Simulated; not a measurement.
# Where in k electrons pass: Σ5(210) grain boundary in fcc Ag with S (substitutional)

Electrons pass Σ5(210) grain boundary in fcc Ag with S (substitutional) along the stacking direction (PBE). Each point is one wave vector in the plane, which is kept on the way through; one spin is counted, at the Fermi level. The mesh has 18 × 18 points. The cell repeats in the plane, so there is one such atom to every 19 Å².

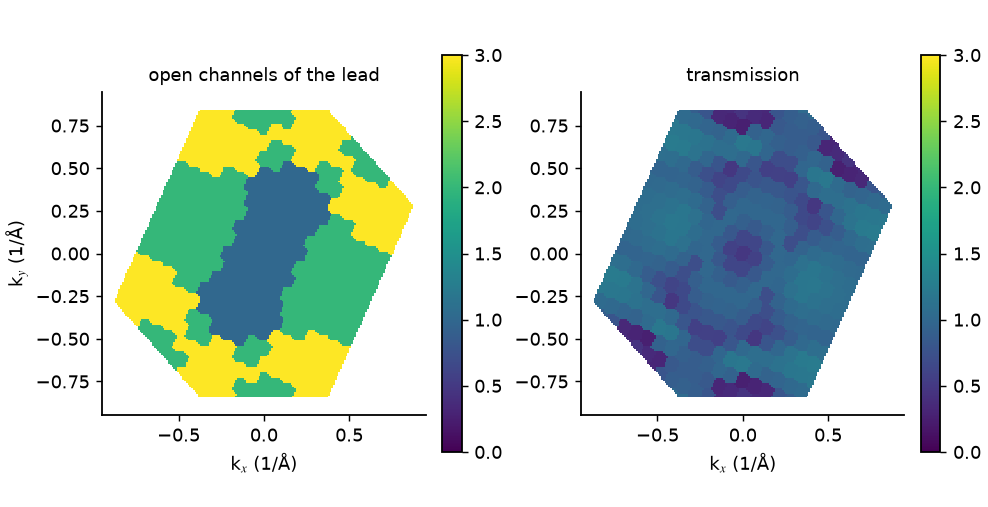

Averaged over the zone the lead offers 2.15 channels a cell and 0.90 passes, 42 %.

Unless a measurement is named, the values are calculated.

Measured cost: 18 min on 4 threads of Arm Neoverse V1, shared host (SCF and transmission, PBE, Ag46S, 47 atoms, k-mesh 7×7×1, cutoff 420 eV).
